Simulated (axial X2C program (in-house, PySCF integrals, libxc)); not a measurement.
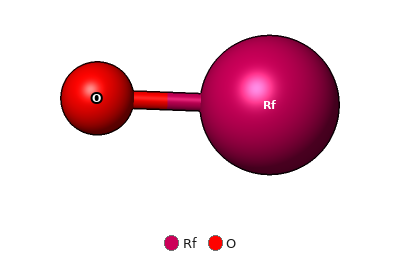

**Figure 1.** The molecule at the reference distance of 1.818 Å.

# Run report: RfO⁻, relativistic diatomic calculation

- system: RfO⁻, single determinant with M_S = 1/2 and |Λ| = 1.
- method: HF, spin-free X2C-1e, Rf dyall-av3z, O dyall-av3z (cores contracted) (axial X2C program (in-house, PySCF integrals, libxc))

**What the run reported**

```tsv
quantity	value
outcome	not converged in a step after the SCF shown
largest ⟨S²⟩ along the curve	0.77
hardware	1 thread of Arm Neoverse N1, 98 GiB of memory available, shared host
wall time	2.3 s
peak memory	0.55 GiB
```

**Diagnosis**

The SCF whose log is shown converged, but a later step did not. The run therefore gave no full result. Hartree–Fock lacks correlation, so it usually binds too weakly.

**Input file**
```
{"zs": [104, 8], "q": -1, "bas": ["dyall-av3z", "dyall-av3z"], "levels": ["PBE0", "HF", "B97-3", "TPSSh"], "cc": false, "r0": 1.97, "npts": 10, "nst": 2, "ntry": 6}
```

The line is the task of a batch: nuclear charges, charge, bases, the levels to run, a first guess of the distance and further settings. This report covers HF without spin-orbit coupling. The log is that of the reference distance 1.818 Å.

The run was one of a batch that the task file lists, launched with:
```bash
python <driver script> task.json out
```

**Output**
```
spin-free X2C-1e  HF
basis functions 267  fitting functions 1298  grid points 5075
iter        total energy     max residual
   1     -38593.011898775     1.74e+00
   2     -38593.068693337     1.28e-02
   3     -38593.069658660     1.20e-01
   4     -38593.071351061     1.54e-02
   5     -38593.071422733     2.80e-03
   6     -38593.071458236     7.32e-03
   7     -38593.071468281     1.14e-03
   8     -38593.071476342     2.88e-03
   9     -38593.071481641     2.80e-03
  10     -38593.071484607     1.11e-03
  11     -38593.071485560     9.34e-05
  12     -38593.071485758     2.43e-04
  13     -38593.071485810     1.09e-04
  14     -38593.071485835     2.85e-05
  15     -38593.071485845     5.55e-05
  16     -38593.071485847     2.33e-05
  17     -38593.071485848     2.00e-06
converged
one-electron -52669.60512160  Coulomb 14448.12347577  exact exchange -613.76554931  xc functional 0.00000000  nuclear repulsion 242.17570929
```

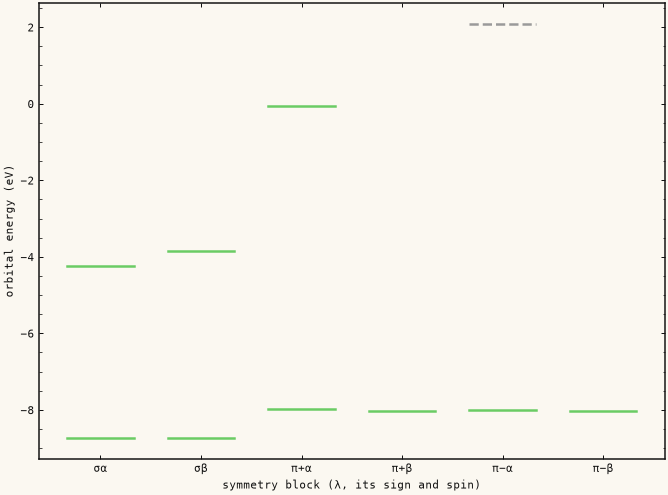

**Figure 2.** Orbital energies near the frontier at 1.82 Å, filled (solid) and empty (dashed); a label such as π−α means λ = −1 and α spin. The highest filled orbital (π+α; 77 % Rf p, 18 % Rf d) lies at −0.07 eV, the lowest empty one (π−α; 99 % Rf p) at 2.09 eV.
